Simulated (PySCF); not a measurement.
**GeH₃F: a changed input and its effect**

System: GeH₃F.
Method of run A: RKS PBE-D4/def2-TZVPP, density fitting (PySCF 2.14.0).

The geometry comes from this level: PBE0-D4/def2-TZVP. Text and figures count atoms from 1; the logs count them from 0 in places.

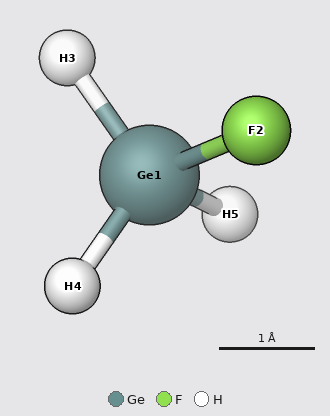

Fig. 1: The input geometry (ball-and-stick view, seen at a tilt; atoms are numbered from 1 in the order of the input). Sticks mark near contacts. Bond lengths as drawn: F–Ge 1.74 Å and Ge–H 1.53 Å.

### The input, run A
```python
import json, numpy as np
from pyscf import gto, scf, dft, mp, cc
EV, BOHR = 27.211386245988, 0.529177210903
mol = gto.M(atom="""
Ge -0.452732 -0.202804 -1.305430
F 0.301554 -1.322233 -0.204778
H 0.450954 1.035156 -1.344413
H -1.839468 0.100154 -0.725879
H -0.526158 -0.918721 -2.659526
""", basis="def2-tzvpp", charge=0, spin=0, max_memory=8670, verbose=0)
def mean_field(mol, dm=None):
    mf = dft.RKS(mol, xc="pbe").density_fit()
    mf.conv_tol = 1e-9; mf.grids.level = 4
    mf.kernel(dm0=dm)
    if not mf.converged: mf = mf.newton().run(mf.mo_coeff, mf.mo_occ)
    assert mf.converged
    return mf
def d4(mol):
    from pyscf.dispersion.dftd4 import DFTD4Dispersion
    real = gto.M(atom=[(mol.atom_pure_symbol(i), mol.atom_coord(i)) for i in range(5)], unit='B', charge=mol.charge, spin=None, basis='def2-svp', verbose=0)
    r = DFTD4Dispersion(real, xc="pbe", atm=True).get_dispersion(grad=True); return r["energy"], r["gradient"]
def energy_and_gradient(mol, dm=None):
    mf = mean_field(mol, dm); e, g = d4(mol)
    return mf, (mf.e_tot + e) * EV, (mf.nuc_grad_method().kernel()[:5] + g) * EV / BOHR
out = {}
mf = mean_field(mol); e = d4(mol)[0]
out.update(energy=(mf.e_tot + e) * EV, converged=True, dispersion=e * EV)
out['s2'] = mf.spin_square()[0]; out['nelec'] = mol.nelec
print(f"Total energy {out['energy']:.6f} eV, <S^2> {out['s2']:.4f}")
json.dump(out, open("out.json", "w"), default=float)
```

Launched with:
```bash
OMP_NUM_THREADS=4 python run.py
```

Hardware: 4 threads of Arm Neoverse V1, 23 GiB of memory available, shared host.

### Output (run A)
```
Total energy -59274.544944 eV, <S^2> 0.0000
```

The input of run B differs as follows (lines with − go, lines with + come):
```diff
-    mf = dft.RKS(mol, xc="pbe").density_fit()
+    mf = dft.RKS(mol, xc="pbe0").density_fit()
-    r = DFTD4Dispersion(real, xc="pbe", atm=True).get_dispersion(grad=True); return r["energy"], r["gradient"]
+    r = DFTD4Dispersion(real, xc="pbe0", atm=True).get_dispersion(grad=True); return r["energy"], r["gradient"]
```

Predict how the results change.

The total energies belong to different models, so their difference says nothing on which is more stable or more accurate. The functional changes from PBE to PBE0.

### Output (run B)
```
Total energy -59276.092634 eV, <S^2> 0.0000
```

### The two runs side by side

```csv
quantity,run A,run B
outcome,converged,converged
total energy (hartree),−2178.299349,−2178.356226
basis functions,121,121
wall time (shared host),3.7 s,3.4 s
```
